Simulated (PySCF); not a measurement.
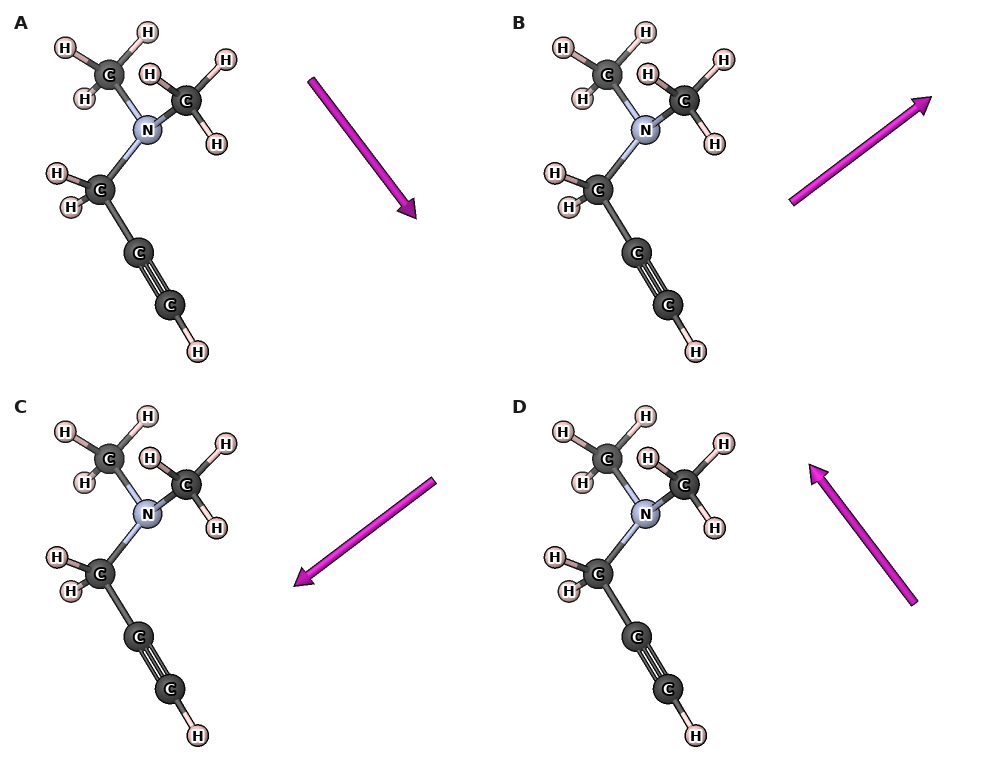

The same molecule four times, each with an arrow. The computed structure is the end point of a PBE0-D3(BJ)/def2-SVP optimisation. No frequency run is at hand to confirm it as a minimum. Level of theory: PBE0/def2-SVPD, gas phase (PySCF 2.14.0).

> Which arrow points along the dipole moment, from the negative to the positive end?

D. The dipole moment is 0.87 D.

Cost: the TDDFT PBE0/def2-SVPD run behind this (15 atoms in its input) took 45 s (wall time) on one thread (processor not recorded).
